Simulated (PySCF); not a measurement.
# Geometry relaxation of C$_{2}$H$_{5}$NO (part 1 of 2)

System: C$_{2}$H$_{5}$NO, SMILES CNC=O.
Method: B3LYP/6-31G*, RKS (PySCF 2.14.0).

The geometry comes from this level: PBE0-D4/def2-TZVP symmetrised.

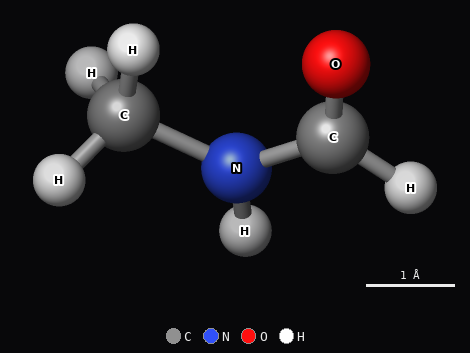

Figure 1. The starting structure (ball-and-stick view, seen at a tilt). Bond lengths as drawn: C–H 1.09 to 1.11 Å, C–N 1.35 to 1.44 Å, C–O 1.21 Å and H–N 1.01 Å.

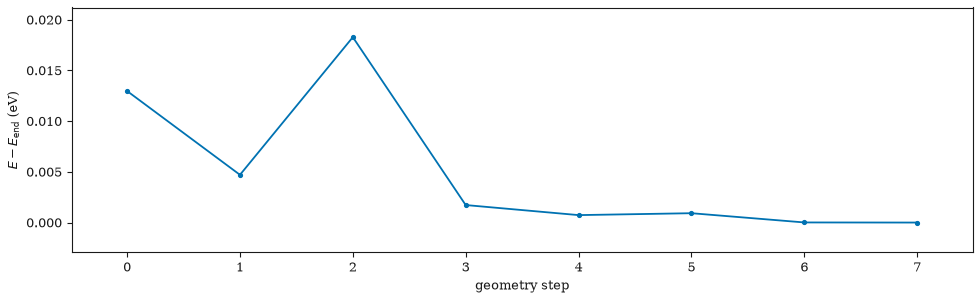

Figure 2. Progress of the relaxation, step by step (steps are counted from 0).

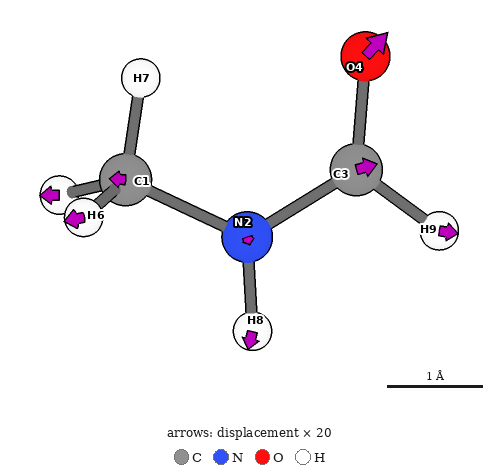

Figure 3. The starting structure with the displacements as pink arrows, magnified 20 times (ball-and-stick view, seen at a tilt). The two geometries are laid on each other by the best rigid fit. O4 moves most after the best rigid fit: 0.018 Å. By element the largest moves are O 0.018 Å, C 0.012 Å, H 0.012 Å, N 0.005 Å. Distances before and after: N2–C3 1.351 → 1.363 Å, C1–N2 1.441 → 1.453 Å, C3–O4 1.209 → 1.219 Å, N2–H8 1.005 → 1.010 Å. After 7 geometry steps the energy has fallen by 0.013 eV. The largest force component goes from 0.8 to 0.0035 eV/Å. (Atoms are counted from 1 in the order of the input.)

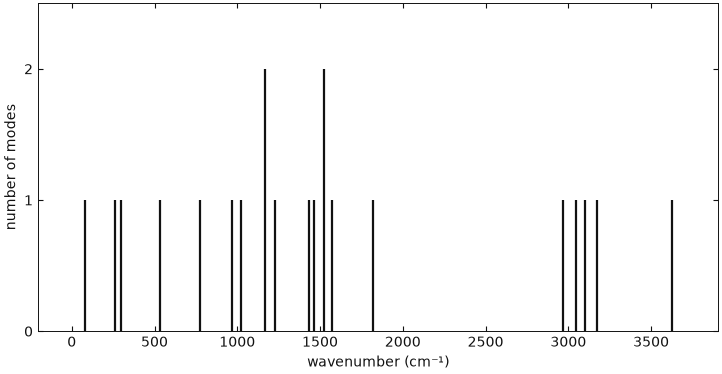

Figure 4. Harmonic vibrational wavenumbers from the force constants; neighbouring modes closer than 16 cm⁻¹ are counted in one stick. 21 modes from 79 to 3623 cm⁻¹, none imaginary.

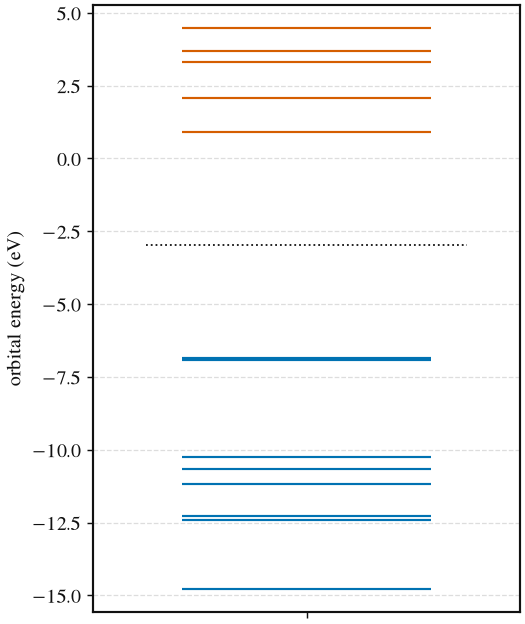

Figure 5. Orbital energies near the frontier; the dotted line parts filled from empty levels, and levels within 0.02 eV of each other stand side by side. Highest filled −6.84 eV, lowest empty 0.90 eV, 7.74 eV apart.

The input that produced these results follows, with the program's output.

Input file (job.py)
```python
# CNC=O
from pyscf import gto, dft, symm
from pyscf.hessian import thermo
from pyscf.geomopt.geometric_solver import kernel as optimise

mol = gto.M(
    atom=[
    ('C', (-0.731348, 0.644650, -1.228374)),
    ('N', (-0.750048, -0.355750, -0.191674)),
    ('C', (0.245952, -0.498150, 0.709226)),
    ('O', (1.249552, 0.174550, 0.757726)),
    ('H', (-0.773148, 0.188150, -2.220374)),
    ('H', (-1.566848, 1.341550, -1.123774)),
    ('H', (0.201752, 1.197650, -1.133874)),
    ('H', (-1.534548, -0.980150, -0.122174)),
    ('H', (0.045152, -1.319950, 1.422326)),
],
    spin=0,
    verbose=3,
    basis='6-31g*',
    max_memory=1860,
    charge=0,
)

myscf = dft.RKS(mol, xc='b3lyp')
myscf.conv_tol = 1e-10
myscf.grids.level = 4
converged, mol_eq = optimise(myscf, maxsteps=80)
print('converged:', converged)
print(mol_eq.tostring())

myscf.reset(mol_eq)
mol = mol_eq
myscf.kernel()
energy = myscf.e_tot
print('E(%s) = %.9f' % ('B3LYP', energy))
hess = myscf.Hessian().kernel()
modes = thermo.harmonic_analysis(mol, hess)
thermo.dump_normal_mode(mol, modes)
symm.geom.TOLERANCE = 1e-3  # for the symmetry number
th = thermo.thermo(myscf, modes['freq_au'], 298.15, 101325)
thermo.dump_thermo(mol, th)
```

Launch command:
```bash
OMP_NUM_THREADS=1 python job.py
```

What the program printed
```
#|     Arguments passed to driver run_optimizer():      |#
customengine              <pyscf.geomopt.geometric_solver.PySCFEngine object>
maxiter                   80
----------------------------------------------------------
Custom engine selected.
Bonds will be generated from interatomic distances less than 1.20 times sum of covalent radii
27 internal coordinates being used (instead of 27 Cartesians)
Internal coordinate system (atoms numbered from 1):
Distance 1-2
Distance 1-5
Distance 1-6
Distance 1-7
Distance 2-3
Distance 2-8
Distance 3-4
Distance 3-9
Angle 2-1-5
Angle 2-1-6
Angle 2-1-7
Angle 5-1-6
Angle 5-1-7
Angle 6-1-7
Angle 1-2-8
Angle 3-2-8
Angle 2-3-9
Angle 4-3-9
Out-of-Plane 2-1-3-8
Out-of-Plane 3-2-4-9
Dihedral 5-1-2-3
Dihedral 5-1-2-8
Dihedral 6-1-2-3
Dihedral 6-1-2-8
Dihedral 7-1-2-3
Dihedral 7-1-2-8
Dihedral 1-2-3-4
Dihedral 1-2-3-9
Dihedral 8-2-3-4
Dihedral 8-2-3-9
Translation-X 1-9
Translation-Y 1-9
Translation-Z 1-9
Rotation-A 1-9
Rotation-B 1-9
Rotation-C 1-9
<class 'geometric.internal.Distance'> : 8
<class 'geometric.internal.Angle'> : 10
<class 'geometric.internal.OutOfPlane'> : 2
<class 'geometric.internal.Dihedral'> : 10
<class 'geometric.internal.TranslationX'> : 1
<class 'geometric.internal.TranslationY'> : 1
<class 'geometric.internal.TranslationZ'> : 1
<class 'geometric.internal.RotationA'> : 1
<class 'geometric.internal.RotationB'> : 1
<class 'geometric.internal.RotationC'> : 1
> ===== Optimization Info: ====
> Job type: Energy minimization
> Maximum number of optimization cycles: 80
> Initial / maximum trust radius (Angstrom): 0.100 / 0.300
> Convergence Criteria:
> Will converge when all 5 criteria are reached:
>  |Delta-E| < 1.00e-06
>  RMS-Grad  < 3.00e-04
>  Max-Grad  < 4.50e-04
>  RMS-Disp  < 1.20e-03
>  Max-Disp  < 1.80e-03
> === End Optimization Info ===

Geometry optimization cycle 1
Cartesian coordinates (Angstrom)
 Atom        New coordinates             dX        dY        dZ
   C  -0.731348   0.644650  -1.228374    0.000000 -0.000000  0.000000
   N  -0.750048  -0.355750  -0.191674    0.000000  0.000000  0.000000
   C   0.245952  -0.498150   0.709226    0.000000  0.000000  0.000000
   O   1.249552   0.174550   0.757726    0.000000  0.000000  0.000000
   H  -0.773148   0.188150  -2.220374    0.000000  0.000000  0.000000
   H  -1.566848   1.341550  -1.123774    0.000000  0.000000  0.000000
   H   0.201752   1.197650  -1.133874    0.000000  0.000000  0.000000
   H  -1.534548  -0.980150  -0.122174    0.000000  0.000000  0.000000
   H   0.045152  -1.319950   1.422326    0.000000  0.000000  0.000000

WARN: Mole.unit (angstrom) is changed to Bohr

converged SCF energy = -209.195915382001
--------------- RKS_Scanner gradients ---------------
         x                y                z
0 C    -0.0001150607    -0.0038632543     0.0039336313
1 N     0.0055506972     0.0021598420     0.0019854425
2 C     0.0041111213     0.0088237888    -0.0062230462
3 O    -0.0154715364    -0.0098387380    -0.0012851938
4 H     0.0003349613     0.0007216515     0.0024890682
5 H     0.0019719851    -0.0016623694     0.0002198005
6 H    -0.0013834096    -0.0006199059    -0.0003629040
7 H     0.0041118928     0.0026311091     0.0003003117
8 H     0.0008927318     0.0016455914    -0.0010518811
----------------------------------------------
cycle 1: E = -209.195915382  dE = -209.196  norm(grad) = 0.0241997
Step    0 : Gradient = 8.067e-03/1.838e-02 (rms/max) Energy = -209.1959153820
Hessian Eigenvalues: 2.30000e-02 2.30000e-02 2.52041e-02 ... 4.68096e-01 5.49101e-01 1.00347e+00

Geometry optimization cycle 2
Cartesian coordinates (Angstrom)
 Atom        New coordinates             dX        dY        dZ
   C  -0.739827   0.649866  -1.240180   -0.008479  0.005216 -0.011806
   N  -0.745427  -0.353335  -0.190642    0.004621  0.002415  0.001032
   C   0.258869  -0.499103   0.720051    0.012917 -0.000953  0.010825
   O   1.281699   0.159251   0.797479    0.032147 -0.015299  0.039753
   H  -0.785180   0.189784  -2.234722   -0.012032  0.001634 -0.014348
   H  -1.581127   1.345995  -1.136017   -0.014279  0.004445 -0.012243
   H   0.193212   1.208432  -1.151225   -0.008540  0.010782 -0.017351
   H  -1.534460  -0.980829  -0.121253    0.000088 -0.000679  0.000921
   H   0.038387  -1.327293   1.425043   -0.006765 -0.007343  0.002717
converged SCF energy = -209.196219100096
--------------- RKS_Scanner gradients ---------------
         x                y                z
0 C    -0.0009950665    -0.0011670278     0.0004509199
1 N    -0.0009366081    -0.0015348073     0.0009128845
2 C     0.0000501479     0.0041385918    -0.0042647379
3 O     0.0023692785    -0.0019637500     0.0038443538
4 H    -0.0000501348     0.0002879771    -0.0003838257
5 H    -0.0000601541     0.0003458399    -0.0003378781
6 H    -0.0002466492    -0.0000277238    -0.0001554785
7 H    -0.0003519467     0.0000536613    -0.0003500917
8 H     0.0002242061    -0.0001307035     0.0002873501
----------------------------------------------
cycle 2: E = -209.1962191  dE = -0.000303718  norm(grad) = 0.00819415
Step    1 : Displace = 2.291e-02/5.346e-02 (rms/max) Trust = 1.000e-01 (=) Grad = 2.731e-03/5.943e-03 (rms/max) E (change) = -209.1962191001 (-3.037e-04) Quality = 0.583
Hessian Eigenvalues: 2.29991e-02 2.30000e-02 2.52041e-02 ... 4.74100e-01 6.27544e-01 1.00881e+00

Geometry optimization cycle 3
Cartesian coordinates (Angstrom)
 Atom        New coordinates             dX        dY        dZ
   C  -0.730107   0.650491  -1.233478    0.009721  0.000625  0.006702
   N  -0.761397  -0.367515  -0.187779   -0.015970 -0.014180  0.002862
   C   0.249572  -0.512950   0.727540   -0.009297 -0.013847  0.007489
   O   1.247420   0.197951   0.730107   -0.034278  0.038700 -0.067372
   H  -0.768306   0.198967  -2.234989    0.016874  0.009184 -0.000267
   H  -1.566528   1.356988  -1.133804    0.014599  0.010992  0.002213
   H   0.210516   1.196416  -1.124955    0.017304 -0.012016  0.026270
   H  -1.557924  -0.992266  -0.126662   -0.023464 -0.011437 -0.005409
   H   0.062464  -1.335302   1.451967    0.024077 -0.008009  0.026925
converged SCF energy = -209.195720230912
--------------- RKS_Scanner gradients ---------------
         x                y                z
0 C     0.0002200331     0.0011613709    -0.0010050937
1 N     0.0009799912     0.0039689853    -0.0034808975
2 C    -0.0021668467    -0.0124749727     0.0116014655
3 O     0.0038800354     0.0093755761    -0.0070044836
4 H     0.0000412244     0.0000095870    -0.0021366067
5 H    -0.0011348184     0.0017350148    -0.0004999066
6 H     0.0014185604     0.0011751124    -0.0002137512
7 H    -0.0021645169    -0.0021372260     0.0005968337
8 H    -0.0010632168    -0.0028156096     0.0021476068
----------------------------------------------
cycle 3: E = -209.195720231  dE = 0.000498869  norm(grad) = 0.0226716
Step    2 : Displace = 3.662e-02/8.481e-02 (rms/max) Trust = 1.000e-01 (=) Grad = 7.557e-03/1.717e-02 (rms/max) E (change) = -209.1957202309 (+4.989e-04) Quality = -1.179
Rejecting step - quality is lower than -1.0
Hessian Eigenvalues: 2.29991e-02 2.30000e-02 2.52041e-02 ... 4.74100e-01 6.27544e-01 1.00881e+00

Geometry optimization cycle 4
Cartesian coordinates (Angstrom)
 Atom        New coordinates             dX        dY        dZ
   C  -0.734105   0.649609  -1.235596   -0.003999 -0.000882 -0.002119
   N  -0.754086  -0.360686  -0.189448    0.007311  0.006829 -0.001669
   C   0.252519  -0.505893   0.722410    0.002948  0.007057 -0.005131
   O   1.261928   0.180501   0.760145    0.014508 -0.017450  0.030038
   H  -0.775546   0.194120  -2.233185   -0.007240 -0.004848  0.001804
   H  -1.572167   1.350991  -1.133395   -0.005639 -0.005997  0.000409
   H   0.202792   1.201298  -1.136478   -0.007724  0.004882 -0.011523
   H  -1.546189  -0.986646  -0.123973    0.011734  0.005620  0.002688
   H   0.050934  -1.330540   1.437972   -0.011530  0.004762 -0.013995
converged SCF energy = -209.196328616871
--------------- RKS_Scanner gradients ---------------
         x                y                z
0 C    -0.0003406488    -0.0002466817     0.0000085144
1 N     0.0004836760     0.0015539674    -0.0012737792
2 C    -0.0013056615    -0.0039261117     0.0032069391
3 O     0.0021253239     0.0031579816    -0.0017444943
4 H     0.0000480626     0.0001931195    -0.0008711353
5 H    -0.0003287345     0.0007650020    -0.0003292567
6 H     0.0004150447     0.0005287904    -0.0002641983
7 H    -0.0007542859    -0.0007789293     0.0002275770
8 H    -0.0003378731    -0.0012504254     0.0010457966
----------------------------------------------
cycle 4: E = -209.196328617  dE = -0.000608386  norm(grad) = 0.00745021
Step    3 : Displace = 2.003e-02/4.727e-02 (rms/max) Trust = 1.831e-02 (x) Grad = 2.483e-03/5.235e-03 (rms/max) E (change) = -209.1963286169 (-1.095e-04) Quality = 0.334
Hessian Eigenvalues: 2.29992e-02 2.30000e-02 2.52041e-02 ... 5.06910e-01 7.89281e-01 9.54146e-01

Geometry optimization cycle 5
Cartesian coordinates (Angstrom)
 Atom        New coordinates             dX        dY        dZ
   C  -0.732419   0.647745  -1.232408    0.001686 -0.001864  0.003189
   N  -0.758983  -0.362947  -0.190848   -0.004897 -0.002261 -0.001400
   C   0.251051  -0.499011   0.713834   -0.001468  0.006882 -0.008576
   O   1.261056   0.181704   0.758185   -0.000872  0.001204 -0.001960
   H  -0.772592   0.191931  -2.228562    0.002954 -0.002189  0.004622
   H  -1.569295   1.348445  -1.128821    0.002872 -0.002546  0.004574
   H   0.205367   1.195405  -1.128190    0.002575 -0.005894  0.008288
   H  -1.549207  -0.988743  -0.123856   -0.003018 -0.002097  0.000117
   H   0.050767  -1.321634   1.428727   -0.000167  0.008906 -0.009244
converged SCF energy = -209.19636507472
--------------- RKS_Scanner gradients ---------------
         x                y                z
0 C     0.0011163490    -0.0003157097     0.0011771683
1 N    -0.0016851855    -0.0010951189    -0.0000874100
2 C     0.0008072372     0.0017159026    -0.0012399594
3 O    -0.0002103256    -0.0003287657     0.0002068085
4 H     0.0000789011    -0.0000995478     0.0001689133
5 H     0.0000875442    -0.0000906117     0.0001665499
6 H     0.0000858928     0.0001492436    -0.0001067886
7 H    -0.0001119732    -0.0000742029    -0.0000290288
8 H    -0.0001637153     0.0001356424    -0.0002496750
----------------------------------------------
cycle 5: E = -209.196365075  dE = -3.64578e-05  norm(grad) = 0.00351607
Step    4 : Displace = 7.714e-03/1.278e-02 (rms/max) Trust = 1.831e-02 (=) Grad = 1.172e-03/2.266e-03 (rms/max) E (change) = -209.1963650747 (-3.646e-05) Quality = 0.476
Hessian Eigenvalues: 2.29961e-02 2.29999e-02 2.52041e-02 ... 5.44731e-01 7.62089e-01 9.54782e-01

Geometry optimization cycle 6
Cartesian coordinates (Angstrom)
 Atom        New coordinates             dX        dY        dZ
   C  -0.736483   0.650636  -1.238532   -0.004064  0.002891 -0.006124
   N  -0.746303  -0.353675  -0.190928    0.012679  0.009272 -0.000080
   C   0.254388  -0.502910   0.720468    0.003337 -0.003899  0.006634
   O   1.269095   0.167763   0.778586    0.008039 -0.013941  0.020402
   H  -0.781245   0.188147  -2.230933   -0.008652 -0.003784 -0.002371
   H  -1.578116   1.344472  -1.131925   -0.008821 -0.003973 -0.003104
   H   0.197619   1.205296  -1.144051   -0.007748  0.009892 -0.015861
   H  -1.535845  -0.979040  -0.123697    0.013362  0.009703  0.000159
   H   0.042185  -1.327534   1.428480   -0.008583 -0.005901 -0.000248
converged SCF energy = -209.196358190655
--------------- RKS_Scanner gradients ---------------
         x                y                z
0 C    -0.0010169544    -0.0003074687    -0.0004605005
1 N     0.0017133972     0.0011027381     0.0001502869
2 C     0.0000188077     0.0002948625    -0.0003019153
3 O    -0.0016231521    -0.0015447358     0.0004139065
4 H    -0.0000583620     0.0000139618     0.0003616486
5 H     0.0001811216    -0.0003088679     0.0000570793
6 H    -0.0003366822    -0.0004186834     0.0001854704
7 H     0.0007738459     0.0005769556    -0.0000476646
8 H     0.0003506016     0.0005904345    -0.0003540662
----------------------------------------------
cycle 6: E = -209.196358191  dE = 6.88406e-06  norm(grad) = 0.00360632
Step    5 : Displace = 1.507e-02/2.610e-02 (rms/max) Trust = 1.831e-02 (=) Grad = 1.202e-03/2.279e-03 (rms/max) E (change) = -209.1963581907 (+6.884e-06) Quality = -0.145
Hessian Eigenvalues: 2.29920e-02 2.29999e-02 2.52040e-02 ... 5.88755e-01 7.17251e-01 9.61218e-01

Geometry optimization cycle 7
Cartesian coordinates (Angstrom)
 Atom        New coordinates             dX        dY        dZ
   C  -0.734644   0.649596  -1.236042    0.001839 -0.001040  0.002490
   N  -0.753082  -0.359036  -0.190359   -0.006778 -0.005361  0.000569
   C   0.252990  -0.502176   0.718718   -0.001398  0.000734 -0.001749
   O   1.265223   0.175728   0.767054   -0.003872  0.007965 -0.011533
   H  -0.776734   0.191275  -2.231214    0.004511  0.003128 -0.000281
   H  -1.573940   1.347662  -1.131954    0.004176  0.003190 -0.000029
   H   0.201486   1.201046  -1.136480    0.003867 -0.004250  0.007571
   H  -1.543749  -0.984695  -0.123617   -0.007904 -0.005655  0.000080
   H   0.047644  -1.326184   1.431178    0.005460  0.001350  0.002698
converged SCF energy = -209.196391666568
```

Timing: the PySCF run behind this (9 atoms in its input) took 4.2 min of wall time on one thread of Arm Neoverse V1. The host was shared, so the time is rough.
